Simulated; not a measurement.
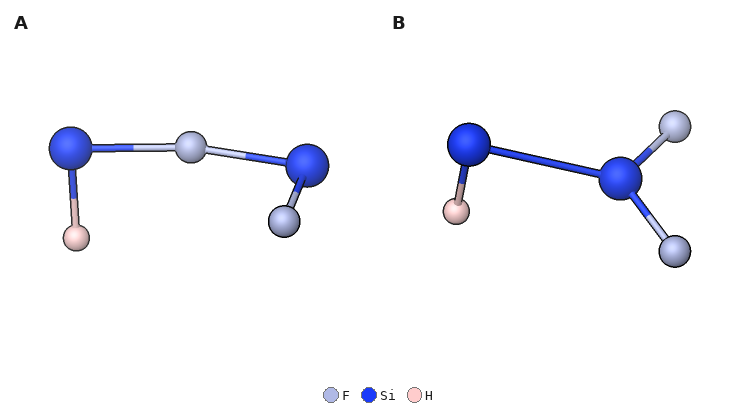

2 stationary structures of one formula. Charge +1, singlet. Geometries: PBE0-D4/def2-TZVP. Electronic energies: PBE0-D4/def2-TZVPP, without zero-point energy. No frequency run is at hand to confirm each as a minimum.

Which structure is the most stable?

Answer. B is lowest (Cs); A lies 6.6 kcal/mol above it (C1).

Give E(B) − E(A) in kcal/mol at these levels too: ωB97M-V/def2-TZVPP; B3LYP-D4/def2-TZVPP; RHF-CCSD(T) (frozen core)/def2-TZVPP; r2SCAN-D4/def2-TZVPP; PBE-D4/def2-TZVPP; PBE0-D4/def2-TZVPP; PBE0-D4/def2-TZVP.

```json
{"level": "ωB97M-V/def2-TZVPP", "E(B) − E(A) (kcal/mol)": "+1.9"}
{"level": "B3LYP-D4/def2-TZVPP", "E(B) − E(A) (kcal/mol)": "−1.1"}
{"level": "RHF-CCSD(T) (frozen core)/def2-TZVPP", "E(B) − E(A) (kcal/mol)": "−2.2"}
{"level": "r2SCAN-D4/def2-TZVPP", "E(B) − E(A) (kcal/mol)": "−9.5"}
{"level": "PBE-D4/def2-TZVPP", "E(B) − E(A) (kcal/mol)": "−5.8"}
{"level": "PBE0-D4/def2-TZVPP", "E(B) − E(A) (kcal/mol)": "−6.6"}
{"level": "PBE0-D4/def2-TZVP", "E(B) − E(A) (kcal/mol)": "−6.7"}
```

Cost: 14 timed runs behind this (inputs of 5 atoms) took 1.1 to 28 s of wall time each (median 2.4 s), on 2 threads of Intel Xeon 6975P-C. The hosts were shared with other jobs. The program was a development build.
